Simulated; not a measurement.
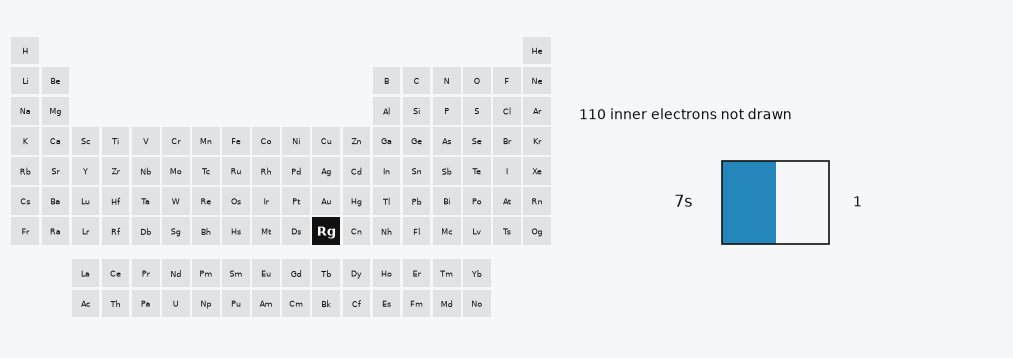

Figure 1. Left, the place of roentgenium in the periodic table; right, the outer shells as the input fills them: a box for each of the 2l + 1 orbitals, shaded by the share of the shell that is filled, with the electron count at the right.

## Atomic calculation for Rg

A free Rg atom in the configuration [Rn] 5f14 6d10 7s1 (high spin). Computed at this level: scalar-relativistic Kohn-Sham, PBE, spin-polarised, spherical densities, finite nucleus (the in-house radial solver).

### Output
```
1s      1   1.0000       -6889.77364658
2s      1   1.0000       -1396.00061648
2p      1   3.0000       -1055.89432351
3s      1   1.0000        -372.92668231
3p      1   3.0000        -282.06455818
3d      1   5.0000        -225.75674399
4s      1   1.0000        -105.69530600
4p      1   3.0000         -76.28424477
4d      1   5.0000         -54.85392470
4f      1   7.0000         -34.80359869
5s      1   1.0000         -26.92834260
5p      1   3.0000         -17.17833658
5d      1   5.0000          -9.42091333
5f      1   7.0000          -2.31960376
6s      1   1.0000          -4.62347029
6p      1   3.0000          -2.06262945
6d      1   5.0000          -0.24023616
7s      1   1.0000          -0.31638517
1s      2   1.0000       -6889.77300919
2s      2   1.0000       -1396.00038470
2p      2   3.0000       -1055.89412915
3s      2   1.0000        -372.92641985
3p      2   3.0000        -282.06430521
3d      2   5.0000        -225.75652799
4s      2   1.0000        -105.69496574
4p      2   3.0000         -76.28382942
4d      2   5.0000         -54.85347910
4f      2   7.0000         -34.80318147
5s      2   1.0000         -26.92787004
5p      2   3.0000         -17.17774621
5d      2   5.0000          -9.42002338
5f      2   7.0000          -2.31852952
6s      2   1.0000          -4.62252601
6p      2   3.0000          -2.06000457
6d      2   5.0000          -0.22606525
7s      2   0.0000          -0.29336203
Etot -45781.15503042739
Ekin 60104.99037483897
Encl -121588.18446517906
Eh 16372.979603051277
Exc -670.9405431385758
err 5.607555101113535e-09
it 15
```

### Input
```
Z 111
configuration [Rn] 5f14 6d10 7s1
relativity scalar-relativistic
functional pbe,pbe
spin polarised
nucleus finite rms 6.0522 fm
c 137.035999084
mesh_end 400
max_iterations 59
```

Energies in input and log are in hartree, lengths in bohr (the nuclear radius in fm).

The run was one of a batch that the task file lists, launched with:
```bash
python <driver script> task.json out
```

### Outcome

| quantity | value |
| --- | --- |
| outcome | converged |
| total energy | −45781.1550 hartree |
| kinetic energy | 60104.9904 hartree |
| electron–nucleus energy | −121588.1845 hartree |
| Hartree energy | 16372.9796 hartree |
| exchange–correlation energy | −670.940543 hartree |
| radius at density 0.001 e/bohr³ | 4.35 bohr |
| SCF iterations | 15 |
| hardware | 1 thread of Arm Neoverse V2, 108 GiB of memory available, shared host |

### What is odd here

A numerical setting was moved from its usual value: mesh end rmax = 400. The program ran to the end, and its total energy equals that of the same run with the usual input (−45781.15503 hartree) within 10⁻⁵ hartree, so the oddity leaves no trace in it.

Run times: of two timed runs behind this, the shorter took 0.36 s of wall time and the longer 0.37 s, on one thread of Arm Neoverse V2. The machines were shared, so the times are rough.
